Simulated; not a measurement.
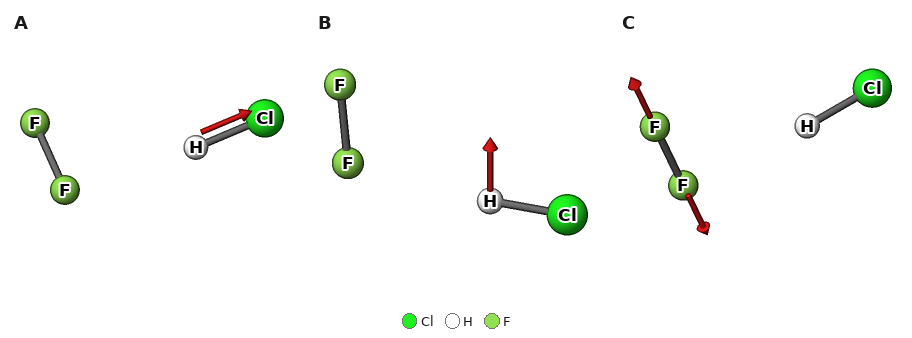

3 normal modes of one molecule or complex, as arrows. Harmonic vibrations computed with RKS PBE0-D4/def2-TZVP at a stationary point of the same level.

Match the panels to the wavenumbers 142 cm⁻¹, 1099 cm⁻¹, 2992 cm⁻¹.

Answer. A: 2992 cm⁻¹, Cl–H stretching
B: 142 cm⁻¹
C: 1099 cm⁻¹, F–F stretching

The PBE0-D4/def2-TZVP vibrational analysis behind this (4 atoms in its input) took 16 s of wall time on 2 threads of Arm Neoverse V1. The host was shared with other jobs. The program was a development build.
